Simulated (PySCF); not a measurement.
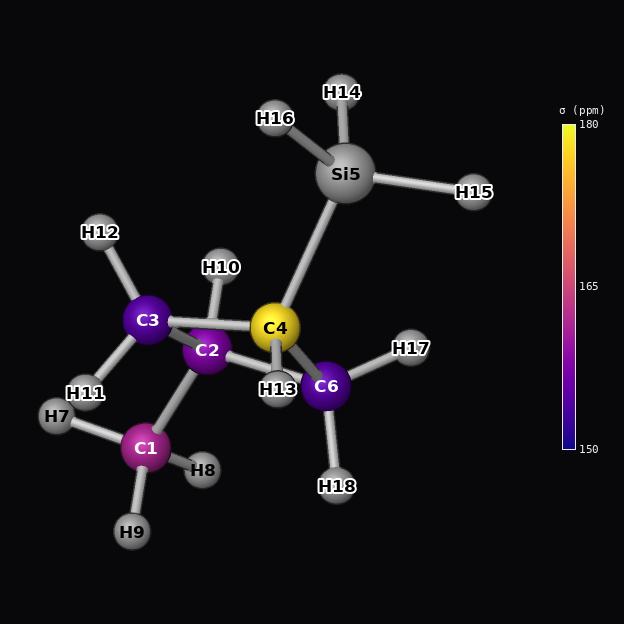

Atoms are coloured by their isotropic NMR shieldings (C only, the others grey). The computed structure is the end point of a GFN2-xTB optimisation. No frequency run is at hand to confirm it as a minimum. Method: GIAO PBE0/pcSseg-1 NMR shielding, non-relativistic, gas phase (PySCF 2.14.0).

Q: Which C atom is the most shielded (lowest chemical shift)?

A: C4 (178.0 ppm).

Q: Which C atom is the least shielded (highest chemical shift)?

A: C3, C6 (154.7 ppm).

Q: How wide is the range of C shifts?

A: 23.3 ppm.

Give the isotropic NMR shieldings of the C atoms atom by atom.

```csv
atom,σ (ppm)
C1,161.7
C2,157.8
C3,154.7
C4,178.0
C6,154.7
```

The geometry is semi-empirical. Around Si such bond lengths and angles can be off by a tenth of an ångström or more and by several degrees, and values that hang on the shape move with them.

The PBE0/pcSseg-1 NMR shielding run behind this (18 atoms in its input) took 22 s (wall time) on one thread (processor not recorded).
